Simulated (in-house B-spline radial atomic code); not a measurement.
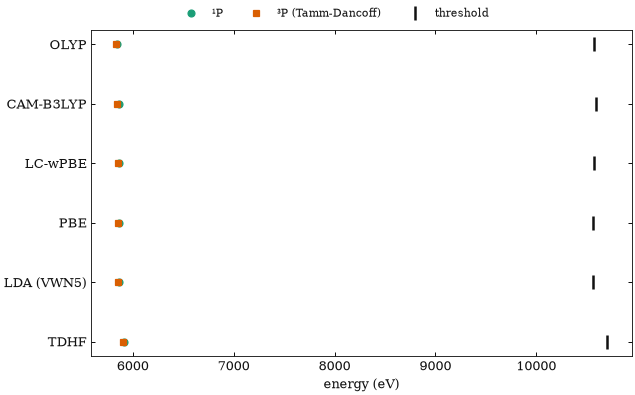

Sm⁵²⁺ (Z = 62), configuration [He] 2s2 2p6. All runs are linear response, scalar-relativistic (spin-free X2C), without spin-orbit coupling, computed with an in-house B-spline radial code. The plot shows the lowest ¹P (full response) and ³P (Tamm-Dancoff) excitations, 2p→3s, by CAM-B3LYP, LC-wPBE, LDA (VWN5), OLYP, PBE and TDHF, with each method's ionisation threshold.

### How do the methods compare?

The ¹P energy runs from 5846 eV (OLYP) to 5913 eV (TDHF), the ³P energy from 5831 eV (OLYP) to 5903 eV (TDHF). The gap between the two (full singlet less Tamm-Dancoff triplet) is smallest for LDA (VWN5) (9.41 eV) and largest for OLYP (15.0 eV). The thresholds spread from 10.56 keV to 10.70 keV. Spin-orbit splitting, absent here, is large and would split and mix these terms.

Timing: 6 timed runs behind this took 0.3 to 0.6 s of wall time each (median 0.35 s), on one thread of Arm Neoverse N1. The hosts were shared, so the times are rough.
